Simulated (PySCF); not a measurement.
C2H2N2, SMILES `C1=NN=C1`.

Level of theory: B3LYP/6-31+G* (PySCF), at a geometry from GFN2-xTB. This is a single-reference result, which may miss multireference character in this system. No frequency check shows the geometry to be a minimum.

Geometry (Å), atoms numbered from 1:

```
C1       0.7514    0.5883    0.0000
N2       0.7777   -0.6884    0.0000
N3      -0.7777   -0.6884    0.0000
C4      -0.7514    0.5883    0.0000
H5       1.5675    1.2893    0.0000
H6      -1.5675    1.2893    0.0000
```

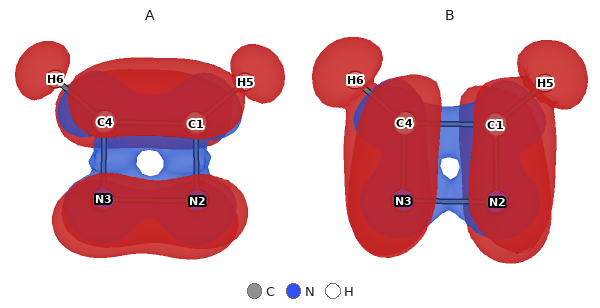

The two Fukui functions at ±0.02 e/Å³ (red positive, blue negative).

Q: Which panel is f⁻ (electron removed) and which f⁺ (electron added)?

A: A is f⁺, B is f⁻. f⁻ (Hirshfeld-condensed) is largest on N2 and N3 (0.23 each) and C1 and C4 (0.19 each); the vertical ionisation energy is 10.45 eV. f⁺ (Hirshfeld-condensed) is largest on C1 and C4 (0.22 each) and N2 and N3 (0.20 each); the vertical electron affinity is 0.76 eV (the stability of the anion's solution wasn't checked; the anion's highest orbital has positive energy, so this value and f⁺ depend on the basis).

Q: What chemical potential and hardness follow from the two energies?

A: μ = −(I + A)/2 = −5.61 eV and η = I − A = 9.69 eV.

Cost: the PySCF run behind this (6 atoms in its input) took 96 s on one thread of Intel Xeon Platinum 8175M (Skylake/Cascade Lake). The host was shared, so the time is rough.
